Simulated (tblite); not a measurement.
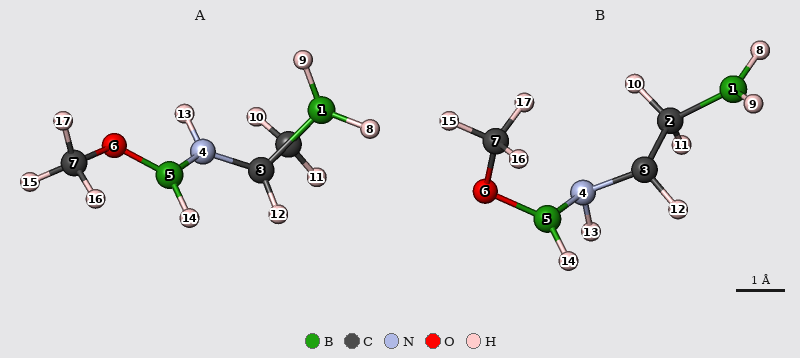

Two geometries of C3H10B2NO (multiplicity 2), drawn at one scale. One is the start of a relaxation, the other its converged end. Style: ball-and-stick. Shown at a tilt.

The calculation used GFN2-xTB geometry optimisation, gas phase (tblite). 

**Which one is relaxed?**

Structure A is the relaxed one. H13 moves most after the best rigid fit: 2.55 Å. By element the largest moves are H 2.55 Å, O 1.16 Å, B 1.08 Å, N 1.04 Å, C 1.01 Å. Among the contacts that change: B1–C3 2.562 → 1.797 Å, B5–O6 1.480 → 1.349 Å, N4–B5 1.531 → 1.415 Å, C3–N4 1.458 → 1.377 Å. Bond angles that change, for instance: B1–C2–C3 110.5° → 71.6°, C3–N4–B5 107.9° → 128.5°, B5–O6–C7 108.3° → 123.8°. Groups turn about B5–O6 by about 90°, O6–C7 by about 65°. The energy falls by 3.441 eV in 171 geometry steps. The run took 1 s on 1 thread of Arm Neoverse V1, on a shared host.
